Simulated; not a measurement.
## 1T-SrClI under Bi2Te2Se quintuple layer, AB: gap against applied field, fitted and tested on a withheld row

System: 1T-SrClI under Bi2Te2Se quintuple layer, AB, 1 I, 1 Sr, 1 Cl, 2 Te, 2 Bi and 1 Se in the cell. Cell as run: a = 4.350, b = 4.350, c = 31.533 Å, angles 90.0, 90.0, 120.0°, 8 atoms. From the study “Stack of 1T-SrClI under Bi2Te2Se quintuple layer, shifted by a third of the diagonal in a perpendicular field”.

Method: plane-wave DFT, PBE-D3(BJ), built-in PAW; response to a field along the normal, atoms held. The program's warnings: xc potential rough in thin density. Semilocal functionals give gaps that are too small, and excitons are not included. The field series itself is without spin-orbit coupling.

The smaller of the gaps on the path and on the k-mesh, counted as 0 under 0.03 eV.

The table, with one value held back:

```csv
applied field (V/Å),gap (eV)
-0.25,?
-0.03,0.8087
0,0.8085
0.03,0.8083
0.15,0.8073
0.25,0.8062
```

Choose a law, fit it, and give the withheld gap (applied field = -0.25 V/Å).

**Law.** A field shifts band edges to first order where they sit on different layers and to second order through mixing, so the gap is fitted as a parabola in the field. In symbols, E_g = c0 + c1 F + c2 F², with gap in eV.

**Fit.** Least squares on 5 rows gives c0 = 0.808508, c1 = -0.0064276 and c2 = -0.011179.

| applied field (V/Å) | computed | fit | computed − fit |
| --- | --- | --- | --- |
| -0.03 | 0.8087 | 0.80869 | 0.00001 |
| 0 | 0.8085 | 0.80851 | -0.00001 |
| 0.03 | 0.8083 | 0.80831 | -0.00001 |
| 0.15 | 0.8073 | 0.80729 | 0.00001 |
| 0.25 | 0.8062 | 0.80620 | 0.00000 |

The linear term is -0.00643 eV per V/Å and the quadratic one -0.0112 eV per (V/Å)².

**Prediction.** At applied field = -0.25 V/Å the law predicts 0.80942 eV. The computed value is 0.8089 eV, 0.00052 below the prediction (0.1 % of it). The row lies beyond the fitted rows, so this is an extrapolation.

So the prediction fails: the law follows the fitted rows but not this one.

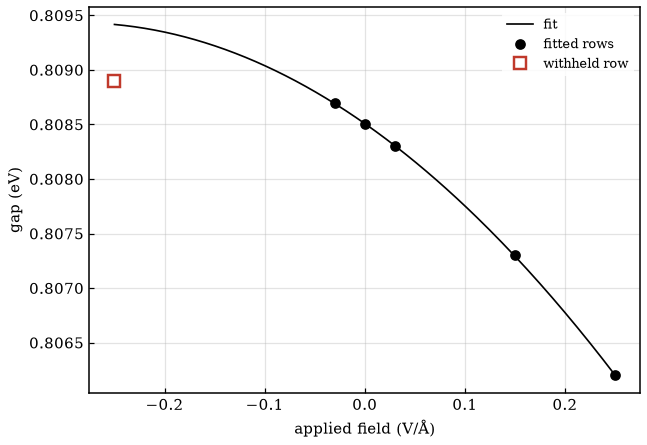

The rows, the fitted law and the withheld row.

Wall times in the study that this comes from, which may hold more runs than are used here (PBE-D3(BJ), SrBi2Te2SeICl, 8 atoms, k-mesh 12×12×1, cutoff 420 eV), all on 4 threads of Arm Neoverse V2, shared host:

| run | runs | wall time |
| --- | --- | --- |
| SCF, bands and DOS | 2 | 57 to 63 s each |
| SCF and bands | 4 | 51 to 54 s each |

[Logs are printed without paths, hosts, clocks, repeated set-up lines and the standing remarks that a program may print on its own settings, such as how far it seeks lower states.]

[Hosts, paths, dates, database ids (printed as entryN), source tags and the programs' standing remarks are cut or masked in the printed files.]

[Maps of the electrostatic potential energy from the program leave out the sawtooth potential of an applied field or a dipole correction, so their vacuum need not be flat; planar profiles and work functions include it.]
